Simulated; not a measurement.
## Single-point calculation of GaSb

System: GaSb (slab, 2 atoms in the cell).
Method: DFT, PBEsol, plane waves, PAW.

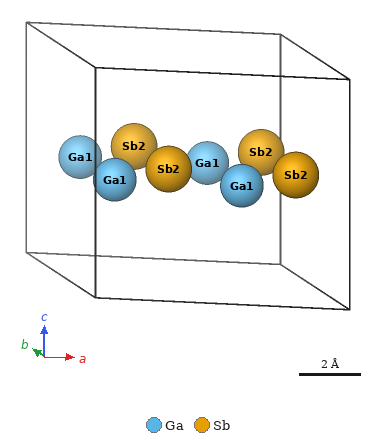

Figure 1. The structure (spheres-only view of the 2 × 2 repeat of the cell, with the vacuum cut short, seen slightly off an axis; atoms are numbered from 1 in the order of the input).

**Input**
```yaml
crystal:
  lattice:
    - [4.3111099222, 0.0, 0.0]
    - [-2.1555549611, 3.7335307112, 0.0]
    - [0.0, 0.0, 24.879496]
  atoms:
    - { symbol: GAx, position: [0.3333333333, 0.6666666667, 0.3590732736] }
    - { symbol: Sb, position: [0.6666666667, 0.3333333333, 0.386108542] }
  periodic: [true, true, false]
basis:
  ecutwfc: 420
kpoints:
  mp_grid: { grid: [12, 12, 1] }
hamiltonian:
  xc: pbesol
scf:
  occupations: { method: gaussian, width: 0.02 }
  max_iter: 50
output:
  forces: true
  eigenvalues: true
  stress: true
```

Machine: 4 threads of Intel Xeon (Granite Rapids), 192 GiB of memory available, shared host.

Launch command:
```bash
dft run input.yaml --threads 4 --pin off --max-ram 11264MiB --backend cpu --events-out ev --progress --plain --runs-dir out
```

**What the program printed**
```
Error: YAML parse error: error: line 7 column 17: `GAx` is not an element symbol (H … Og, case-exact)
 --> <input>:7:17
  |
5 |     - [0.0, 0.0, 24.879496]
6 |   atoms:
7 |     - { symbol: GAx, position: [0.3333333333, 0.6666666667, 0.3590732736] }
  |                 ^ `GAx` is not an element symbol (H … Og, case-exact)
8 |     - { symbol: Sb, position: [0.6666666667, 0.3333333333, 0.386108542] }
9 |   periodic: [true, true, false]
  |
```

**What the run reported**

```csv
quantity,value
outcome,refused by the program
```

**Diagnosis**

The input was spoiled on purpose: an unknown element (`crystal.atoms[0].symbol`). The program refused the input: “YAML parse error: error: line 7 column 17: `GAx` is not an element symbol (H … Og, case-exact) --> <input>:7:17 | 5 | - [0.0, 0.0, 24.879496] 6 | atoms: 7 | - { symbol: GAx, position: [0.3333333333, 0.6666666667, 0.3590732736] } | ^ `GAx` is not an element symbol (H … Og, case-exact) 8 | - { symbol: Sb, position: …”

Timing: the run behind this (2 atoms in its input) lasted 0.02 s of wall time on 4 threads of Intel Xeon 6975P-C (Granite Rapids). The machine was shared with other jobs. The program was a development build.
